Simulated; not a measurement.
**Nudged elastic band of SnNH7O2**

System: SnNH7O2.
Method: RKS B3LYP-D4/def2-SVP.

One setting was made poor on purpose. It belongs to a series of runs on one base structure; here: band between the two ends. Figures and captions count atoms from 1; the log counts them from 0 in places.

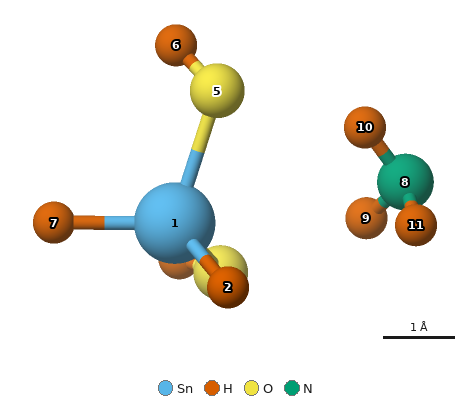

**Figure 1.** The structure as given in the input (ball-and-stick view, seen at a tilt; atoms are numbered from 1 in the order of the input). Sticks mark near contacts. Bond lengths as drawn: H–N 1.02 Å, H–O 0.97 Å, H–Sn 1.70 to 1.72 Å and O–Sn 2.00 Å.

## Input
```yaml
crystal:
  periodic: [false, false, false]
  atoms:
    - { symbol: Sn, position_ang: [-0.203246, -0.369072, 0.176724] }
    - { symbol: H, position_ang: [-0.353207, -0.504752, 1.864772] }
    - { symbol: O, position_ang: [1.75821, -0.355132, -0.223782] }
    - { symbol: H, position_ang: [1.962439, -0.612176, -1.133831] }
    - { symbol: O, position_ang: [-1.024796, 1.385744, -0.325886] }
    - { symbol: H, position_ang: [-1.276987, 1.434738, -1.258569] }
    - { symbol: H, position_ang: [-0.92705, -1.587349, -0.806802] }
    - { symbol: "N", position_ang: [1.496897, 2.401299, 1.228417] }
    - { symbol: H, position_ang: [2.016772, 1.660384, 0.754361] }
    - { symbol: H, position_ang: [0.627553, 2.53075, 0.707398] }
    - { symbol: H, position_ang: [1.247914, 2.054565, 2.154697] }
basis:
  gaussian: { orbitals: def2-SVP }
hamiltonian:
  xc: b3lyp
  dispersion: d4
neb:
  order_check: false
  images: 5
  f_tol: 0.03
  max_iterations: 60
  initial_path: linear
  final_atoms:
    - { symbol: Sn, position_ang: [0.23636324, 0.44640348, -0.38377354] }
    - { symbol: H, position_ang: [0.43044757, 0.216717, 3.90444435] }
    - { symbol: O, position_ang: [1.86976228, -0.18554883, -1.33761116] }
    - { symbol: H, position_ang: [1.78630143, -1.08129483, -1.69286206] }
    - { symbol: O, position_ang: [-0.87600151, 1.61317143, -1.55696226] }
    - { symbol: H, position_ang: [-1.46076935, 1.12306505, -2.15148617] }
    - { symbol: H, position_ang: [-0.67827637, -0.88987013, 0.19606124] }
    - { symbol: "N", position_ang: [0.95173849, 1.72277788, 1.02858758] }
    - { symbol: H, position_ang: [1.96673128, 1.80855576, 0.95328411] }
    - { symbol: H, position_ang: [0.5523266, 2.65609479, 0.91959901] }
    - { symbol: H, position_ang: [0.54587533, 0.6089274, 3.2582179] }
```

Hardware: 2 threads of Arm Neoverse V2, 24 GiB of memory available, shared host.

Launch command:
```bash
dft run input.yaml --threads 2 --pin off --max-ram 3072MiB --backend cpu --events-out ev --progress --plain --runs-dir out
```

## Output
```
Engine: dft, aarch64-unknown-linux-gnu
Functional definition: B3LYP
  parameter a0 = 0.2
  parameter ax = 0.72
  parameter ac = 0.81
  exchange = (1 - a0 - ax)*slater_x + ax*b88_x + a0*exact_x
  correlation = (1 - ac)*vwn_rpa_c + ac*lyp_c
1191 factors; integrals over basis functions are off by at most 4.0e-4 eV
mean field evaluation 1: about -11512.7215 eV, gradient 8.8e1 eV
mean field evaluation 2: about -11460.8335 eV, gradient 1.7e2 eV
mean field evaluation 4: about -11526.8730 eV, gradient 1.4e1 eV
mean field evaluation 8: about -11527.2564 eV, gradient 2.3e-1 eV
mean field evaluation 16: about -11527.2566 eV, gradient 8.0e-6 eV
mean field -11527.25657394 eV, -423.6188656371 hartree, gradient 7.7e-6 eV, S^2 0.000000; 0 other end points of the search recorded, 0 dependent functions left out
the calculation of the forces begins
reference -11527.25684470 eV, -423.6188755873 hartree; 26, 26 occupied and 77, 77 virtual orbitals, 1191 factors
1193 factors; integrals over basis functions are off by at most 7.9e-4 eV
mean field evaluation 32: about -11526.7905 eV, gradient 4.4e-5 eV
mean field -11526.79047211 eV, -423.6017367107 hartree, gradient 8.2e-6 eV, S^2 0.000000; 0 other end points of the search recorded, 0 dependent functions left out
[... from here on the field's lines of each further geometry are left out, up to the last ...]
NEB iter   1: max|band force component| = 1.100e1 eV/Å  barrier→ = 7.6460 eV  barrier← = 7.1724 eV  Δτ_max = 0.2000 Å  (199 SCF iters)
NEB iter   2: max|band force component| = 5.239e0 eV/Å  barrier→ = 3.9825 eV  barrier← = 3.5088 eV  Δτ_max = 0.2000 Å  (179 SCF iters)
NEB iter   3: max|band force component| = 2.633e0 eV/Å  barrier→ = 2.4274 eV  barrier← = 1.9538 eV  Δτ_max = 0.2000 Å  (162 SCF iters)
NEB iter   4: max|band force component| = 3.983e0 eV/Å  barrier→ = 2.0370 eV  barrier← = 1.5634 eV  Δτ_max = 0.1004 Å  (152 SCF iters)
NEB iter   5: max|band force component| = 1.267e0 eV/Å  barrier→ = 1.6959 eV  barrier← = 1.2222 eV  Δτ_max = 0.2000 Å  (150 SCF iters)
NEB iter   6: max|band force component| = 1.128e0 eV/Å  barrier→ = 1.6025 eV  barrier← = 1.1288 eV  Δτ_max = 0.1780 Å  (151 SCF iters)
NEB iter   7: max|band force component| = 9.385e-1 eV/Å  barrier→ = 1.7380 eV  barrier← = 1.2643 eV  Δτ_max = 0.1243 Å  (152 SCF iters)
NEB iter   8: max|band force component| = 8.829e-1 eV/Å  barrier→ = 1.6739 eV  barrier← = 1.2003 eV  CI = image 3  Δτ_max = 0.2000 Å  (154 SCF iters)
NEB iter   9: max|band force component| = 1.217e0 eV/Å  barrier→ = 1.9259 eV  barrier← = 1.4522 eV  CI = image 3  Δτ_max = 0.1001 Å  (153 SCF iters)
NEB iter  10: max|band force component| = 9.493e-1 eV/Å  barrier→ = 1.7908 eV  barrier← = 1.3172 eV  CI = image 3  Δτ_max = 0.0998 Å  (150 SCF iters)
NEB iter  11: max|band force component| = 2.937e-1 eV/Å  barrier→ = 1.7413 eV  barrier← = 1.2677 eV  CI = image 3  Δτ_max = 0.0757 Å  (153 SCF iters)
NEB iter  12: max|band force component| = 2.459e-1 eV/Å  barrier→ = 1.7190 eV  barrier← = 1.2453 eV  CI = image 3  Δτ_max = 0.0220 Å  (154 SCF iters)
NEB iter  13: max|band force component| = 1.578e-1 eV/Å  barrier→ = 1.7143 eV  barrier← = 1.2407 eV  CI = image 3  Δτ_max = 0.0462 Å  (153 SCF iters)
NEB iter  14: max|band force component| = 9.889e-2 eV/Å  barrier→ = 1.7122 eV  barrier← = 1.2385 eV  CI = image 3  Δτ_max = 0.0223 Å  (151 SCF iters)
NEB iter  15: max|band force component| = 4.542e-2 eV/Å  barrier→ = 1.7113 eV  barrier← = 1.2376 eV  CI = image 3  Δτ_max = 0.0926 Å  (135 SCF iters)
NEB iter  16: max|band force component| = 3.121e-1 eV/Å  barrier→ = 1.7110 eV  barrier← = 1.2373 eV  CI = image 3  Δτ_max = 0.0539 Å  (132 SCF iters)
NEB iter  17: max|band force component| = 8.544e-2 eV/Å  barrier→ = 1.7104 eV  barrier← = 1.2367 eV  CI = image 3  Δτ_max = 0.0541 Å  (155 SCF iters)
NEB iter  18: max|band force component| = 3.630e-2 eV/Å  barrier→ = 1.7097 eV  barrier← = 1.2361 eV  CI = image 3  Δτ_max = 0.1052 Å  (155 SCF iters)
NEB iter  19: max|band force component| = 2.118e-1 eV/Å  barrier→ = 1.7092 eV  barrier← = 1.2355 eV  CI = image 3  Δτ_max = 0.0509 Å  (156 SCF iters)
NEB iter  20: max|band force component| = 1.024e-1 eV/Å  barrier→ = 1.7090 eV  barrier← = 1.2353 eV  CI = image 3  Δτ_max = 0.0972 Å  (135 SCF iters)
NEB iter  21: max|band force component| = 2.054e-1 eV/Å  barrier→ = 1.7088 eV  barrier← = 1.2352 eV  CI = image 3  Δτ_max = 0.0519 Å  (132 SCF iters)
NEB iter  22: max|band force component| = 5.937e-2 eV/Å  barrier→ = 1.7088 eV  barrier← = 1.2351 eV  CI = image 3  Δτ_max = 0.0541 Å  (126 SCF iters)
the calculation of the forces begins
reference -11526.76928866 eV, -423.6009582335 hartree; 26, 26 occupied and 77, 77 virtual orbitals, 1194 factors
1193 factors; integrals over basis functions are off by at most 8.5e-4 eV
mean field evaluation 960: about -11525.5048 eV, gradient 3.5e-1 eV
mean field -11525.50515056 eV, -423.5545020151 hartree, gradient 1.5e-5 eV, S^2 0.000000; 1 other end points of the search recorded, 0 dependent functions left out
the calculation of the forces begins
reference -11525.50542225 eV, -423.5545119993 hartree; 26, 26 occupied and 77, 77 virtual orbitals, 1193 factors
NEB iter  23: max|band force component| = 2.444e-2 eV/Å  barrier→ = 1.7087 eV  barrier← = 1.2351 eV  CI = image 3  Δτ_max = 0.0000 Å  (266 SCF iters)
```

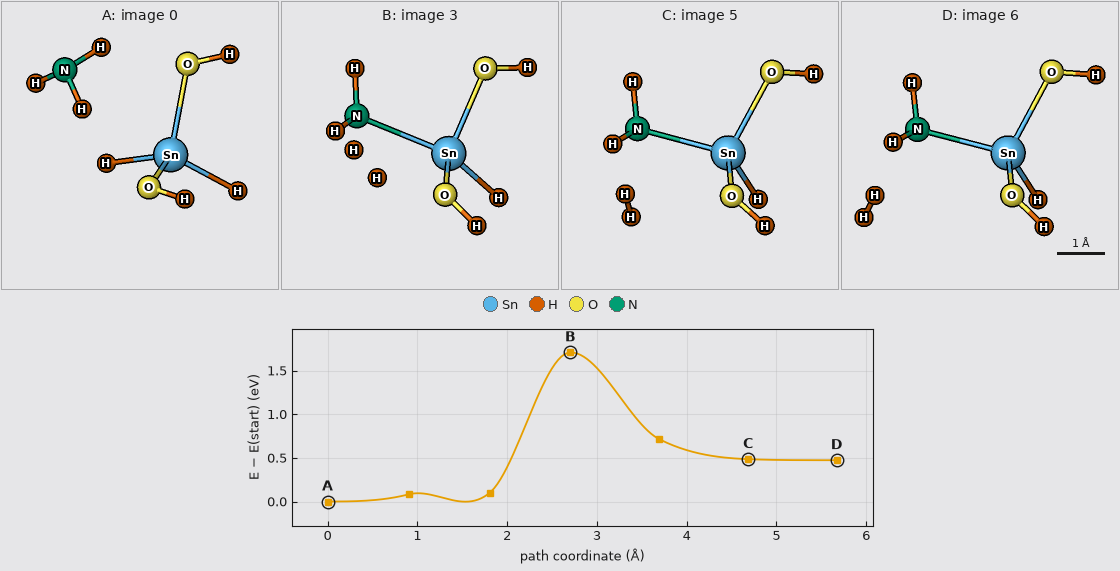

**Figure 2.** Images of the last band (counted from 0; ball-and-stick, seen at a tilt) above the energy along the path; the line is a cubic interpolation that uses the forces. The highest image is number 3, 1.709 eV above the start and 1.235 eV above the end (the climbing image); the end lies 0.474 eV above the start. The path is 5.67 Å long. The band converged in 23 iterations.

```
Total energy: -11525.84753880 eV, -423.5670845508 hartree
Atom 0 at     0.214784     0.281112    -0.056240 Å, force    -0.001695     0.000345    -0.001939 eV/Å
Atom 1 at    -0.144905    -0.126426     2.100104 Å, force    -0.003905     0.002861     0.000064 eV/Å
Atom 2 at     2.039612    -0.061691    -0.798259 Å, force     0.001154    -0.000515    -0.001540 eV/Å
Atom 3 at     2.077098    -0.855035    -1.350279 Å, force    -0.000666     0.000917     0.000700 eV/Å
Atom 4 at    -0.785299     1.744896    -0.982915 Å, force     0.000376    -0.002092     0.000610 eV/Å
Atom 5 at    -1.464688     1.410904    -1.584970 Å, force     0.001419    -0.000018     0.001452 eV/Å
Atom 6 at    -0.696647    -1.161179    -0.348403 Å, force     0.000593     0.000218     0.000422 eV/Å
Atom 7 at     1.016702     1.687352     1.379371 Å, force     0.001669    -0.003540     0.002045 eV/Å
Atom 8 at     2.040563     1.740292     1.371919 Å, force    -0.000312     0.001139    -0.000462 eV/Å
Atom 9 at     0.639219     2.636484     1.291890 Å, force    -0.002500     0.000072     0.001072 eV/Å
Atom 10 at     0.388059     0.742289     2.115280 Å, force     0.003866     0.000613    -0.002424 eV/Å
Dipole moment:    -0.070710    -0.119142    -0.156057 e Å
this run last wrote the band of iteration 23 to [file]
```

## The last band as extended XYZ (Å, eV, eV/Å)
```
11
Properties=species:S:1:pos:R:3:forces:R:3 image=0 energy=-11527.55599
Sn   -0.2032   -0.3691    0.1767    0.0001  -0.0032   0.0026
H    -0.3532   -0.5048    1.8648   -0.0006  -0.0008   0.0000
O     1.7582   -0.3551   -0.2238    0.0013   0.0006   0.0020
H     1.9624   -0.6122   -1.1338    0.0017   0.0002  -0.0015
O    -1.0248    1.3857   -0.3259    0.0000   0.0021   0.0039
H    -1.2770    1.4347   -1.2586   -0.0011   0.0020  -0.0038
H    -0.9271   -1.5873   -0.8068   -0.0007  -0.0001  -0.0008
N     1.4969    2.4013    1.2284    0.0008   0.0066  -0.0094
H     2.0168    1.6604    0.7544   -0.0010  -0.0020   0.0027
H     0.6276    2.5307    0.7074    0.0002  -0.0013   0.0008
H     1.2479    2.0546    2.1547   -0.0006  -0.0041   0.0035
11
Properties=species:S:1:pos:R:3:forces:R:3 image=1 energy=-11527.47368
Sn   -0.0720   -0.1673    0.1275   -0.0476  -0.0477  -0.0250
H    -0.2229   -0.2800    1.8247   -0.0223  -0.0352  -0.0160
O     1.8461   -0.2192   -0.4440   -0.0108  -0.0059   0.0833
H     1.9759   -0.8390   -1.1764    0.0130   0.0401   0.0207
O    -0.8867    1.5227   -0.5749   -0.0098  -0.0292   0.0745
H    -1.4379    1.3448   -1.3510    0.0296   0.0369   0.0298
H    -0.8696   -1.4708   -0.6789   -0.0145  -0.0377  -0.0963
N     1.3525    2.2137    1.4588    0.0857   0.1228   0.0681
H     2.0590    1.7120    0.9263   -0.0392  -0.0486  -0.0775
H     0.6344    2.6022    0.8524   -0.0243  -0.0681  -0.0769
H     0.9455    1.6199    2.1730    0.0400   0.0723   0.0153
11
Properties=species:S:1:pos:R:3:forces:R:3 image=2 energy=-11527.45735
Sn    0.0629    0.0487    0.0858   -0.1598  -0.2524   0.1244
H    -0.1978   -0.2305    1.8328   -0.1435  -0.2431  -0.3917
O     1.9302   -0.1471   -0.6537   -0.0835  -0.0334   0.1816
H     1.9816   -0.8982   -1.2630   -0.0400   0.0572   0.0691
O    -0.8378    1.6109   -0.8215   -0.0094  -0.0796   0.1943
H    -1.4805    1.3026   -1.4776    0.0637  -0.0109   0.0826
H    -0.7899   -1.3364   -0.5231   -0.0841  -0.1721  -0.3785
N     1.0920    1.7949    1.3166    0.0389   0.0533   0.0186
H     2.1096    1.8242    1.2690    0.0360   0.0377   0.0124
H     0.6887    2.7228    1.1938    0.0167   0.0440   0.0163
H     0.7654    1.3470    2.1784    0.3653   0.5993   0.0709
11
Properties=species:S:1:pos:R:3:forces:R:3 image=3 energy=-11525.84727
Sn    0.2148    0.2811   -0.0562   -0.0017   0.0003  -0.0019
H    -0.1449   -0.1264    2.1001   -0.0039   0.0029   0.0001
O     2.0396   -0.0617   -0.7983    0.0012  -0.0005  -0.0015
H     2.0771   -0.8550   -1.3503   -0.0007   0.0009   0.0007
O    -0.7853    1.7449   -0.9829    0.0004  -0.0021   0.0006
H    -1.4647    1.4109   -1.5850    0.0014   0.0000   0.0015
H    -0.6966   -1.1612   -0.3484    0.0006   0.0002   0.0004
N     1.0167    1.6874    1.3794    0.0017  -0.0035   0.0020
H     2.0406    1.7403    1.3719   -0.0003   0.0011  -0.0005
H     0.6392    2.6365    1.2919   -0.0025   0.0001   0.0011
H     0.3881    0.7423    2.1153    0.0039   0.0006  -0.0024
11
Properties=species:S:1:pos:R:3:forces:R:3 image=4 energy=-11526.84125
Sn    0.3709    0.5195   -0.2119    0.0831   0.1274  -0.0697
H    -0.3384   -0.4385    2.4511   -0.0815  -0.1184   0.2417
O     2.1453    0.0580   -0.9935    0.0395   0.0302  -0.1161
H     2.1438   -0.7772   -1.4796    0.0027  -0.0140  -0.0557
O    -0.7214    1.8798   -1.1750    0.0175   0.0456  -0.1228
H    -1.4304    1.4938   -1.7063   -0.0098  -0.0049  -0.0575
H    -0.5568   -0.9350   -0.1905    0.0613   0.1132   0.1706
N     1.0035    1.6724    1.3526    0.0113   0.0198  -0.0540
H     2.0226    1.7274    1.3708    0.0147   0.0237  -0.0580
H     0.6237    2.6173    1.2844    0.0193   0.0222  -0.0651
H     0.0616    0.2216    2.4353   -0.1581  -0.2448   0.1866
11
Properties=species:S:1:pos:R:3:forces:R:3 image=5 energy=-11527.07037
Sn    0.4327    0.6459   -0.3426    0.0020   0.0076   0.0000
H    -0.4885   -0.8290    2.9472   -0.0052  -0.0086   0.0321
O     2.2013    0.2361   -1.1673    0.0038   0.0068  -0.0101
H     2.1833   -0.5324   -1.7542   -0.0028   0.0034  -0.0136
O    -0.5637    2.0347   -1.3702    0.0055   0.0038  -0.0094
H    -1.2204    1.6649   -1.9763    0.0055  -0.0005  -0.0139
H    -0.5106   -0.7853   -0.2122    0.0018   0.0044   0.0068
N     0.9247    1.5949    1.3881    0.0040   0.0045  -0.0086
H     1.9387    1.6437    1.5001   -0.0048  -0.0039  -0.0003
H     0.5647    2.5506    1.3935   -0.0021  -0.0048  -0.0005
H    -0.1376   -0.1850    2.7313   -0.0078  -0.0127   0.0174
11
Properties=species:S:1:pos:R:3:forces:R:3 image=6 energy=-11527.08235
Sn    0.4120    0.7168   -0.4792   -0.0002  -0.0017  -0.0028
H    -0.3917   -1.0445    3.3588   -0.0024  -0.0033   0.0026
O     2.2486    0.3961   -1.1871    0.0029  -0.0012  -0.0054
H     2.2889   -0.3078   -1.8493    0.0012   0.0013   0.0013
O    -0.4444    2.2758   -1.3800   -0.0020   0.0015  -0.0052
H    -0.8525    2.0586   -2.2296    0.0002   0.0007   0.0053
H    -0.5547   -0.6957   -0.6484    0.0010   0.0007   0.0004
N     0.7221    1.3678    1.4223    0.0004  -0.0158   0.0023
H     1.7220    1.4290    1.6217   -0.0021   0.0032   0.0000
H     0.3196    2.2952    1.5657   -0.0002   0.0075   0.0021
H    -0.1454   -0.4522    2.9426    0.0013   0.0070  -0.0005
```

## Key numbers

```tsv
quantity	value
outcome	converged
highest image above the start	1.709 eV
highest image above the end	1.235 eV
wall time	4.9 min (CPU time 9.4 min)
peak memory	0.24 GiB
```

## Notes

A deliberately poor setting: straight start. Whether the highest image is a saddle point, and of what order, was not checked.
